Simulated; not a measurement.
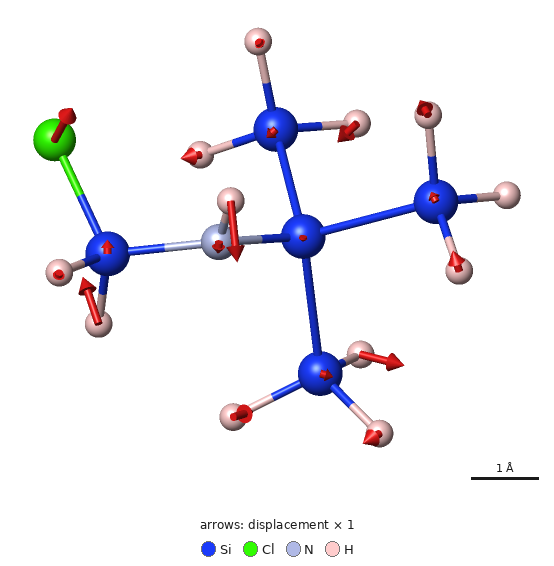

A relaxation of Si₅NH₁₂Cl. The starting structure is drawn; red arrows show the displacements, at their true length. The two geometries are superimposed by the best rigid fit.

Style: ball-and-stick. Shown at a tilt.

It is one of the separated products of a reaction.

Method: RKS PBE0-D4/def2-TZVP.

The input:
```yaml
crystal:
  periodic: [false, false, false]
  atoms:
    - {symbol: Si, position_ang: [-0.565552, -1.235844, 2.279596]}
    - {symbol: Cl, position_ang: [-2.427250, -2.060181, 1.971656]}
    - {symbol: N, position_ang: [-0.335363, 0.198317, 1.341357]}
    - {symbol: Si, position_ang: [-0.101058, 0.208710, -0.426359]}
    - {symbol: Si, position_ang: [-0.135729, 2.439153, -1.133199]}
    - {symbol: Si, position_ang: [-1.762274, -0.973629, -1.589902]}
    - {symbol: Si, position_ang: [1.980948, -0.718034, -0.997782]}
    - {symbol: H, position_ang: [-0.473876, -0.900109, 3.715154]}
    - {symbol: H, position_ang: [0.436778, -2.225532, 1.840141]}
    - {symbol: H, position_ang: [-0.899863, 0.977127, 1.664880]}
    - {symbol: H, position_ang: [0.035938, 2.467142, -2.609722]}
    - {symbol: H, position_ang: [0.958210, 3.211001, -0.487489]}
    - {symbol: H, position_ang: [-1.439808, 3.070202, -0.785685]}
    - {symbol: H, position_ang: [-1.547719, -0.708423, -3.039610]}
    - {symbol: H, position_ang: [-3.121695, -0.507037, -1.208123]}
    - {symbol: H, position_ang: [-1.659658, -2.437726, -1.353214]}
    - {symbol: H, position_ang: [1.856532, -1.190003, -2.404874]}
    - {symbol: H, position_ang: [2.304220, -1.881460, -0.130514]}
    - {symbol: H, position_ang: [3.073237, 0.284149, -0.918367]}
basis:
  gaussian: {orbitals: def2-TZVP}
hamiltonian: {xc: pbe0, dispersion: d4}
relax: {f_tol: 0.005, max_steps: 200}
```

Launched with:
```bash
dft run in.yaml --threads 5 --pin off --events-out ev --progress --plain --max-ram 66560MiB --backend cuda --devices 0, --max-vram 37GiB
```

Describe the change and its energy.

Answer. The energy falls by 1.19 kcal/mol in 43 geometry steps. The largest force component goes from 0.56 to 0.0029 eV/Å. H10 moves most after the best rigid fit: 0.94 Å. By element the largest moves are H 0.94 Å, Cl 0.90 Å, Si 0.22 Å, N 0.20 Å. Among the contacts that change: N3–Si4 1.783 → 1.754 Å, Si1–N3 1.729 → 1.707 Å, Si1–Cl2 2.059 → 2.065 Å, N3–H10 1.015 → 1.010 Å. Bond angles that change, for instance: Si4–Si7–H17 106.3° → 110.3°, Si1–N3–H10 112.9° → 116.2°, Si1–N3–Si4 124.1° → 127.1°. Groups turn about Si4–Si7 by about 25°.

Timing: the PBE0-D4/def2-TZVP relaxation behind this (19 atoms in its input) took 2.6 min (wall time) on one NVIDIA H100 GPU, with 5 threads of AMD EPYC 7R13. The host and GPU were shared, and the program was a development build.
